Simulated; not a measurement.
# Nudged elastic band of AlH₃ClO₂F

System: AlH₃ClO₂F.
Method: RKS PBE-D4/6-31G*.

It belongs to a series of runs on one base structure; here: band between the two ends. Figures and captions count atoms from 1; the log counts them from 0 in places.

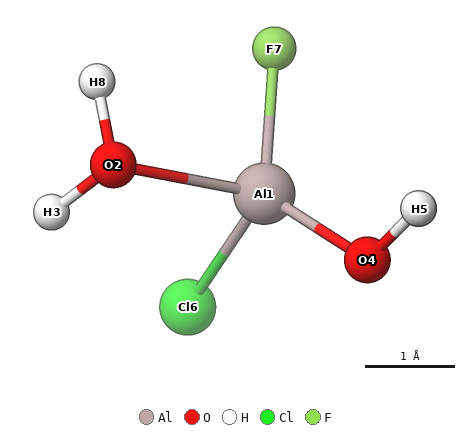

**Figure 1.** The structure as given in the input (ball-and-stick view, seen at a tilt; atoms are numbered from 1 in the order of the input). Sticks mark near contacts.

**Input file**
```yaml
crystal:
  periodic: [false, false, false]
  atoms:
    - { symbol: Al, position_ang: [0.054885, 0.388585, -0.117529] }
    - { symbol: O, position_ang: [-0.105321, -0.009057, 1.842033] }
    - { symbol: H, position_ang: [-1.022425, -0.333733, 1.993539] }
    - { symbol: O, position_ang: [1.239894, -0.627257, -0.842039] }
    - { symbol: H, position_ang: [2.162061, -0.316059, -0.841619] }
    - { symbol: Cl, position_ang: [-1.97415, -0.096466, -0.602187] }
    - { symbol: F, position_ang: [0.396625, 2.006172, 0.217542] }
    - { symbol: H, position_ang: [-0.06087, 0.894416, 2.23116] }
basis:
  gaussian: { orbitals: "6-31G*" }
hamiltonian:
  xc: pbe
  dispersion: d4
neb:
  order_check: false
  images: 7
  f_tol: 0.05
  max_iterations: 60
  final_atoms:
    - { symbol: Al, position_ang: [0.18203437, 0.52438011, -0.04194401] }
    - { symbol: O, position_ang: [-0.09676597, 0.02995225, 1.87815285] }
    - { symbol: H, position_ang: [-1.01005838, -0.33207784, 1.94334576] }
    - { symbol: O, position_ang: [1.64218475, -0.17740846, -0.6204269] }
    - { symbol: H, position_ang: [1.56391202, -0.95122925, -1.20514679] }
    - { symbol: Cl, position_ang: [-1.69903691, -0.25599021, -0.74218062] }
    - { symbol: F, position_ang: [0.22417715, 2.15812213, 0.35107195] }
    - { symbol: H, position_ang: [-0.11574802, 0.91085225, 2.31802778] }
  initial_path:
    images:
      - { positions_ang: [[0.054885, 0.388585, -0.117529], [-0.105321, -0.009057, 1.842033], [-1.022425, -0.333733, 1.993539], [1.239894, -0.627257, -0.842039], [2.162061, -0.316059, -0.841619], [-1.97415, -0.096466, -0.602187], [0.396625, 2.006172, 0.217542], [-0.06087, 0.894416, 2.23116]] }
      - { positions_ang: [[0.04383285, 0.29465215, -0.09011257], [-0.08587565, -0.01831106, 1.91176937], [-1.00196908, -0.3362233, 2.10356244], [1.32188163, -0.45810309, -0.84887511], [2.09111514, -0.46093214, -0.89245183], [-1.95564815, -0.0651462, -0.74097283], [0.31574848, 1.9750798, 0.33136451], [-0.03838622, 0.97558484, 2.10661602]] }
      - { positions_ang: [[0.0327807, 0.2007193, -0.06269614], [-0.06643031, -0.02756512, 1.98150573], [-0.98151316, -0.3387136, 2.21358589], [1.40386927, -0.28894919, -0.85571123], [2.02016928, -0.60580527, -0.94328466], [-1.9371463, -0.0338264, -0.87975866], [0.23487196, 1.94398761, 0.44518703], [-0.01590244, 1.05675367, 1.98207204]] }
      - { positions_ang: [[0.02172855, 0.10678645, -0.03527971], [-0.04698496, -0.03681919, 2.0512421], [-0.96105724, -0.3412039, 2.32360933], [1.4858569, -0.11979528, -0.86254734], [1.94922342, -0.75067841, -0.99411749], [-1.91864445, -0.0025066, -1.0185445], [0.15399544, 1.91289541, 0.55900954], [0.00658134, 1.13792251, 1.85752807]] }
      - { positions_ang: [[0.0106764, 0.01285361, -0.00786328], [-0.02753962, -0.04607325, 2.12097846], [-0.94060132, -0.3436942, 2.43363278], [1.56784454, 0.04935863, -0.86938345], [1.87827756, -0.89555155, -1.04495032], [-1.9001426, 0.0288132, -1.15733033], [0.07311892, 1.88180322, 0.67283205], [0.02906513, 1.21909134, 1.73298409]] }
      - { positions_ang: [[0.05351589, 0.14073523, -0.01638346], [-0.04484621, -0.02706687, 2.06027206], [-0.95796559, -0.34079011, 2.31106102], [1.58642959, -0.00733314, -0.80714432], [1.79968618, -0.90947097, -1.08499944], [-1.84986618, -0.04238765, -1.0535429], [0.11088348, 1.95088295, 0.59239202], [-0.00713816, 1.14203157, 1.87924501]] }
      - { positions_ang: [[0.09635538, 0.26861686, -0.02490365], [-0.0621528, -0.0080605, 1.99956566], [-0.97532985, -0.33788602, 2.18848927], [1.60501464, -0.06402491, -0.74490518], [1.72109479, -0.9233904, -1.12504856], [-1.79958975, -0.1135885, -0.94975548], [0.14864803, 2.01996268, 0.511952], [-0.04334145, 1.0649718, 2.02550593]] }
      - { positions_ang: [[0.13919488, 0.39649848, -0.03342383], [-0.07945938, 0.01094588, 1.93885925], [-0.99269412, -0.33498193, 2.06591751], [1.6235997, -0.12071668, -0.68266604], [1.6425034, -0.93730982, -1.16509767], [-1.74931333, -0.18478935, -0.84596805], [0.18641259, 2.08904241, 0.43151197], [-0.07954474, 0.98791203, 2.17176686]] }
      - { positions_ang: [[0.18203437, 0.52438011, -0.04194401], [-0.09676597, 0.02995225, 1.87815285], [-1.01005838, -0.33207784, 1.94334576], [1.64218475, -0.17740846, -0.6204269], [1.56391202, -0.95122925, -1.20514679], [-1.69903691, -0.25599021, -0.74218062], [0.22417715, 2.15812213, 0.35107195], [-0.11574802, 0.91085225, 2.31802778]] }
```

Machine: 2 threads of Arm Neoverse V2, 24 GiB of memory available, shared host.

Launch command:
```bash
dft run input.yaml --threads 2 --pin off --max-ram 3072MiB --backend cpu --events-out ev --progress --plain --runs-dir out
```

**Log**
```
Engine: dft, aarch64-unknown-linux-gnu
Functional definition: PBE
  parameter kappa = 0.804
  parameter beta = 0.06672455060314922
  exchange = pbe_x(kappa = kappa, mu = beta*pi^2/3)
  correlation = pbe_c(beta = beta)
969 factors; their error is unknown
mean field evaluation 1: about -25957.6355 eV, gradient 8.0e1 eV
mean field evaluation 2: about -25901.8266 eV, gradient 1.8e2 eV
mean field evaluation 4: about -25968.2056 eV, gradient 1.4e1 eV
mean field evaluation 8: about -25968.4860 eV, gradient 1.2e-1 eV
mean field evaluation 16: about -25968.4525 eV, gradient 1.0e-4 eV
mean field -25968.45252767 eV, -954.3230283424 hartree, gradient 2.2e-5 eV, S^2 0.000000; 0 other end points of the search recorded, 0 dependent functions left out
the calculation of the forces begins
reference -25968.45257534 eV, -954.3230300945 hartree; 29, 29 occupied and 60, 60 virtual orbitals, 969 factors
969 factors; their error is unknown
mean field evaluation 32: about -25968.4678 eV, gradient 5.4e-4 eV
mean field -25968.46777187 eV, -954.3235885567 hartree, gradient 1.6e-5 eV, S^2 0.000000; 0 other end points of the search recorded, 0 dependent functions left out
[... from here on the field's lines of each further geometry are left out, up to the last ...]
NEB iter   1: max|band force component| = 3.393e1 eV/Å  barrier→ = 4.2611 eV  barrier← = 4.2763 eV  Δτ_max = 0.2000 Å  (242 SCF iters)
NEB iter   2: max|band force component| = 1.986e0 eV/Å  barrier→ = 0.9065 eV  barrier← = 0.9218 eV  Δτ_max = 0.2000 Å  (216 SCF iters)
NEB iter   3: max|band force component| = 1.259e0 eV/Å  barrier→ = 0.6151 eV  barrier← = 0.6304 eV  Δτ_max = 0.1977 Å  (201 SCF iters)
NEB iter   4: max|band force component| = 1.630e0 eV/Å  barrier→ = 0.5625 eV  barrier← = 0.5778 eV  Δτ_max = 0.0990 Å  (202 SCF iters)
NEB iter   5: max|band force component| = 1.373e0 eV/Å  barrier→ = 0.4053 eV  barrier← = 0.4205 eV  Δτ_max = 0.1013 Å  (195 SCF iters)
NEB iter   6: max|band force component| = 1.055e0 eV/Å  barrier→ = 0.2180 eV  barrier← = 0.2332 eV  Δτ_max = 0.2000 Å  (193 SCF iters)
NEB iter   7: max|band force component| = 9.807e-1 eV/Å  barrier→ = 0.1794 eV  barrier← = 0.1947 eV  Δτ_max = 0.1008 Å  (213 SCF iters)
NEB iter   8: max|band force component| = 6.475e-1 eV/Å  barrier→ = 0.1186 eV  barrier← = 0.1338 eV  Δτ_max = 0.1036 Å  (193 SCF iters)
NEB iter   9: max|band force component| = 8.132e-1 eV/Å  barrier→ = 0.0983 eV  barrier← = 0.1136 eV  Δτ_max = 0.0500 Å  (195 SCF iters)
NEB iter  10: max|band force component| = 5.291e-1 eV/Å  barrier→ = 0.0803 eV  barrier← = 0.0955 eV  Δτ_max = 0.0999 Å  (187 SCF iters)
NEB iter  11: max|band force component| = 6.085e-1 eV/Å  barrier→ = 0.0839 eV  barrier← = 0.0991 eV  Δτ_max = 0.1961 Å  (191 SCF iters)
NEB iter  12: max|band force component| = 5.907e-1 eV/Å  barrier→ = 0.1215 eV  barrier← = 0.1368 eV  Δτ_max = 0.1955 Å  (195 SCF iters)
NEB iter  13: max|band force component| = 4.216e-1 eV/Å  barrier→ = 0.0829 eV  barrier← = 0.0982 eV  CI = image 3  Δτ_max = 0.1252 Å  (193 SCF iters)
NEB iter  14: max|band force component| = 1.411e-1 eV/Å  barrier→ = 0.0755 eV  barrier← = 0.0907 eV  CI = image 3  Δτ_max = 0.0818 Å  (191 SCF iters)
NEB iter  15: max|band force component| = 1.121e-1 eV/Å  barrier→ = 0.0731 eV  barrier← = 0.0883 eV  CI = image 3  Δτ_max = 0.0382 Å  (189 SCF iters)
NEB iter  16: max|band force component| = 6.761e-2 eV/Å  barrier→ = 0.0727 eV  barrier← = 0.0880 eV  CI = image 3  Δτ_max = 0.0362 Å  (185 SCF iters)
NEB iter  17: max|band force component| = 7.650e-2 eV/Å  barrier→ = 0.0723 eV  barrier← = 0.0875 eV  CI = image 3  Δτ_max = 0.0158 Å  (185 SCF iters)
the calculation of the forces begins
reference -25968.46134725 eV, -954.3233524562 hartree; 29, 29 occupied and 60, 60 virtual orbitals, 969 factors
969 factors; their error is unknown
mean field -25968.38001854 eV, -954.3203636813 hartree, gradient 2.0e-5 eV, S^2 0.000000; 1 other end points of the search recorded, 0 dependent functions left out
the calculation of the forces begins
reference -25968.38006600 eV, -954.3203654252 hartree; 29, 29 occupied and 60, 60 virtual orbitals, 969 factors
NEB iter  18: max|band force component| = 1.660e-2 eV/Å  barrier→ = 0.0722 eV  barrier← = 0.0875 eV  CI = image 3  Δτ_max = 0.0000 Å  (366 SCF iters)
```

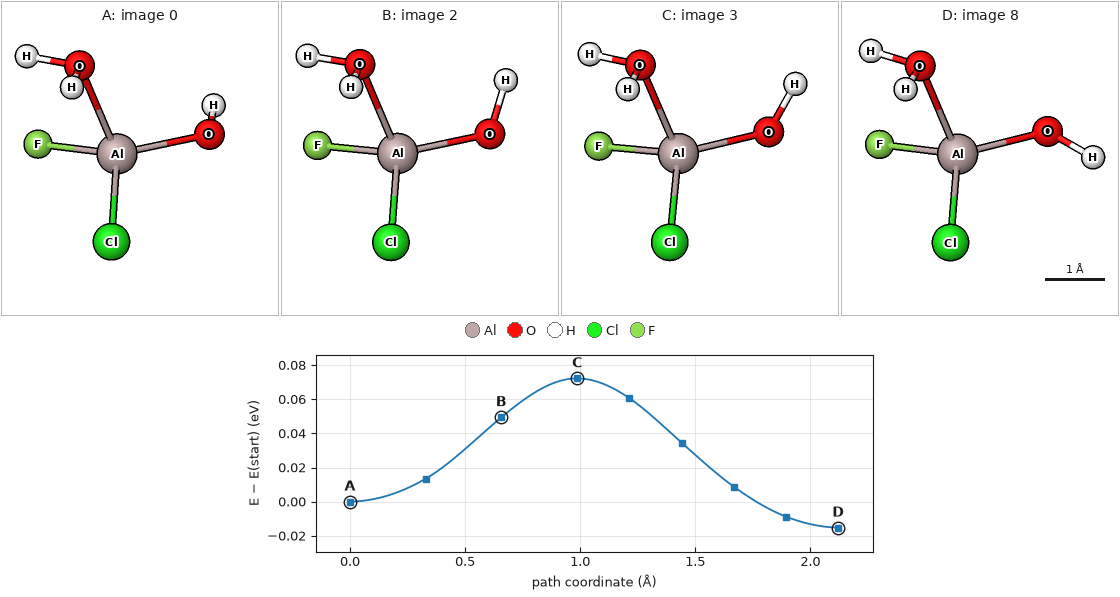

**Figure 2.** Images of the last band (counted from 0; ball-and-stick, seen at a tilt) above the energy along the path; the line is a cubic interpolation that uses the forces. The highest image is number 3, 0.072 eV above the start and 0.087 eV above the end (the climbing image); the end lies 0.015 eV below the start. The path is 2.12 Å long. The band converged in 18 iterations.

```
Total energy: -25968.53739908 eV, -954.3261473093 hartree
Atom 0 at     0.057412     0.546560    -0.153417 Å, force    -0.007600    -0.006808    -0.016128 eV/Å
Atom 1 at    -0.013373    -0.076511     1.754995 Å, force     0.001636     0.002313     0.003503 eV/Å
Atom 2 at    -0.926168    -0.425468     1.882722 Å, force     0.000693     0.000806    -0.002742 eV/Å
Atom 3 at     1.379604    -0.182306    -0.975804 Å, force     0.002459     0.001473    -0.001643 eV/Å
Atom 4 at     1.929851    -0.843744    -0.524998 Å, force     0.001523    -0.002514     0.003246 eV/Å
Atom 5 at    -1.940149    -0.056364    -0.660410 Å, force    -0.001501    -0.001588     0.001934 eV/Å
Atom 6 at     0.189438     2.151222     0.338940 Å, force     0.003176     0.006384     0.007844 eV/Å
Atom 7 at     0.014084     0.793213     2.218872 Å, force    -0.000387    -0.000065     0.003985 eV/Å
Dipole moment:     0.109451    -0.332770     1.038528 e Å
this run last wrote the band of iteration 18 to [file]
```

**The last band as extended XYZ (Å, eV, eV/Å)**
```
8
Properties=species:S:1:pos:R:3:forces:R:3 image=0 energy=-25968.60956
Al    0.0549    0.3886   -0.1175    0.0015  -0.0037  -0.0046
O    -0.1053   -0.0091    1.8420   -0.0029  -0.0038   0.0021
H    -1.0224   -0.3337    1.9935    0.0027   0.0010  -0.0002
O     1.2399   -0.6273   -0.8420   -0.0008   0.0046   0.0047
H     2.1621   -0.3161   -0.8416   -0.0017   0.0014  -0.0006
Cl   -1.9742   -0.0965   -0.6022    0.0003   0.0018   0.0017
F     0.3966    2.0062    0.2175    0.0019  -0.0016  -0.0026
H    -0.0609    0.8944    2.2312   -0.0010   0.0003  -0.0005
8
Properties=species:S:1:pos:R:3:forces:R:3 image=1 energy=-25968.59613
Al    0.0338    0.4464   -0.1468   -0.0069  -0.0090  -0.0040
O    -0.0435   -0.0213    1.8036   -0.0097   0.0031  -0.0007
H    -0.9349   -0.4054    1.9674   -0.0097   0.0000   0.0065
O     1.2121   -0.5282   -0.9329   -0.0071  -0.0433   0.0111
H     2.1404   -0.4570   -0.6514    0.0193   0.0526  -0.0283
Cl   -1.9914   -0.0651   -0.6124   -0.0009   0.0066   0.0045
F     0.3196    2.0630    0.2403    0.0275  -0.0139   0.0023
H    -0.0454    0.8743    2.2132   -0.0125   0.0040   0.0086
8
Properties=species:S:1:pos:R:3:forces:R:3 image=2 energy=-25968.56011
Al    0.0345    0.5059   -0.1566   -0.0196  -0.0195  -0.0112
O    -0.0107   -0.0574    1.7709    0.0004   0.0016  -0.0044
H    -0.9083   -0.4350    1.9184   -0.0069  -0.0059   0.0042
O     1.2602   -0.3543   -0.9990   -0.0372  -0.0658  -0.0222
H     2.0647   -0.6390   -0.5354    0.0508   0.0727   0.0120
Cl   -1.9783   -0.0528   -0.6327   -0.0075   0.0180   0.0053
F     0.2344    2.1155    0.3030    0.0342  -0.0054   0.0093
H    -0.0057    0.8237    2.2123   -0.0141   0.0044   0.0069
8
Properties=species:S:1:pos:R:3:forces:R:3 image=3 energy=-25968.53735
Al    0.0574    0.5466   -0.1534   -0.0076  -0.0068  -0.0161
O    -0.0134   -0.0765    1.7550    0.0016   0.0023   0.0035
H    -0.9262   -0.4255    1.8827    0.0007   0.0008  -0.0027
O     1.3796   -0.1823   -0.9758    0.0025   0.0015  -0.0016
H     1.9299   -0.8437   -0.5250    0.0015  -0.0025   0.0032
Cl   -1.9401   -0.0564   -0.6604   -0.0015  -0.0016   0.0019
F     0.1894    2.1512    0.3389    0.0032   0.0064   0.0078
H     0.0141    0.7932    2.2189   -0.0004  -0.0001   0.0040
8
Properties=species:S:1:pos:R:3:forces:R:3 image=4 energy=-25968.54892
Al    0.0744    0.5633   -0.1399    0.0025   0.0000   0.0012
O    -0.0241   -0.0773    1.7598    0.0032  -0.0009   0.0114
H    -0.9427   -0.4136    1.8783   -0.0061   0.0096   0.0009
O     1.4658   -0.0891   -0.9094    0.0423   0.0403   0.0178
H     1.8384   -0.9381   -0.6206   -0.0421  -0.0453  -0.0336
Cl   -1.9021   -0.0906   -0.6773    0.0123  -0.0216  -0.0042
F     0.1634    2.1696    0.3497   -0.0134   0.0146   0.0001
H     0.0176    0.7824    2.2404    0.0013   0.0033   0.0064
8
Properties=species:S:1:pos:R:3:forces:R:3 image=5 energy=-25968.57499
Al    0.0931    0.5654   -0.1238    0.0049  -0.0032   0.0093
O    -0.0355   -0.0559    1.7795   -0.0064   0.0068   0.0124
H    -0.9581   -0.3824    1.8921   -0.0092   0.0139   0.0068
O     1.5358   -0.0516   -0.8259    0.0466   0.0257   0.0394
H     1.7505   -0.9962   -0.7493   -0.0522  -0.0317  -0.0710
Cl   -1.8549   -0.1538   -0.6901    0.0294  -0.0290  -0.0070
F     0.1443    2.1807    0.3342   -0.0112   0.0119  -0.0011
H     0.0155    0.8003    2.2642   -0.0018   0.0058   0.0112
8
Properties=species:S:1:pos:R:3:forces:R:3 image=6 energy=-25968.60081
Al    0.1190    0.5608   -0.1008    0.0100  -0.0072   0.0161
O    -0.0566   -0.0319    1.8065   -0.0098   0.0056   0.0154
H    -0.9834   -0.3490    1.9079   -0.0077   0.0124   0.0075
O     1.5873   -0.0594   -0.7465    0.0251   0.0016   0.0300
H     1.6705   -1.0153   -0.9033   -0.0343  -0.0057  -0.0688
Cl   -1.7992   -0.2027   -0.7107    0.0268  -0.0243  -0.0086
F     0.1531    2.1822    0.3338   -0.0027   0.0078  -0.0011
H     0.0001    0.8218    2.2940   -0.0075   0.0099   0.0094
8
Properties=species:S:1:pos:R:3:forces:R:3 image=7 energy=-25968.61837
Al    0.1505    0.5456   -0.0720    0.0055  -0.0011   0.0098
O    -0.0810   -0.0036    1.8414   -0.0051   0.0069   0.0094
H    -1.0085   -0.3237    1.9236   -0.0039   0.0039   0.0054
O     1.6229   -0.1044   -0.6784    0.0119  -0.0070   0.0140
H     1.6089   -0.9985   -1.0612   -0.0158   0.0055  -0.0387
Cl   -1.7427   -0.2401   -0.7306    0.0136  -0.0125  -0.0034
F     0.1815    2.1730    0.3424    0.0027  -0.0033   0.0001
H    -0.0409    0.8583    2.3157   -0.0090   0.0076   0.0035
8
Properties=species:S:1:pos:R:3:forces:R:3 image=8 energy=-25968.62483
Al    0.1820    0.5244   -0.0419   -0.0093   0.0097  -0.0064
O    -0.0968    0.0300    1.8782   -0.0141   0.0026   0.0010
H    -1.0101   -0.3321    1.9433    0.0062  -0.0042  -0.0033
O     1.6422   -0.1774   -0.6204    0.0126  -0.0085   0.0022
H     1.5639   -0.9512   -1.2051   -0.0015   0.0021  -0.0023
Cl   -1.6990   -0.2560   -0.7422    0.0018   0.0004   0.0059
F     0.2242    2.1581    0.3511   -0.0022  -0.0056   0.0033
H    -0.1157    0.9109    2.3180    0.0065   0.0035  -0.0003
```

**Results in brief**

```json
{"quantity": "outcome", "value": "converged"}
{"quantity": "highest image above the start", "value": "0.072 eV"}
{"quantity": "highest image above the end", "value": "0.087 eV"}
{"quantity": "wall time", "value": "3 min (CPU time 5.7 min)"}
{"quantity": "peak memory", "value": "0.13 GiB"}
```

**Remarks**

Whether the highest image is a saddle point, and of what order, was not checked.
